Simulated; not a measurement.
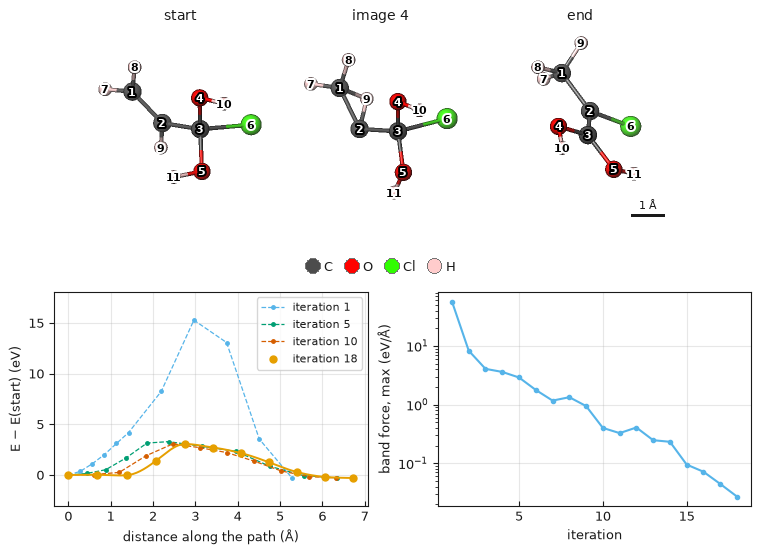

A nudged-elastic-band calculation for C$_{3}$H$_{5}$ClO$_{2}$. Images are numbered from 0 (start) to 10 (end). The plot follows the band through its iterations. The picture is a ball-and-stick view, seen from a free direction.

Computed with an electronic-structure code, RKS B3LYP-D4/def2-SVP. Run with 9 movable images; climbing image; force threshold 0.03 eV/Å; iteration limit 51; starting path through a guess of the saddle point.

### How did the profile develop, and is the result final?

The run is converged, with reservations. The band converged in 18 iterations. The largest component of the band force went from 57 to 0.027 eV/Å. The climbing image converged on the top of the path. Its vibrational analysis gives one imaginary mode (897i cm⁻¹), as a transition state must have. The first iteration put the highest image at 15.28 eV. Forward barrier 3.06 eV, backward barrier 3.35 eV, with image 4 at the top; the reaction energy is −0.29 eV.

Cost: 6.7 min on 2 threads of Intel(R) Xeon(R) Platinum 8488C (Sapphire Rapids) (shared host), peak memory 0.28 GiB.
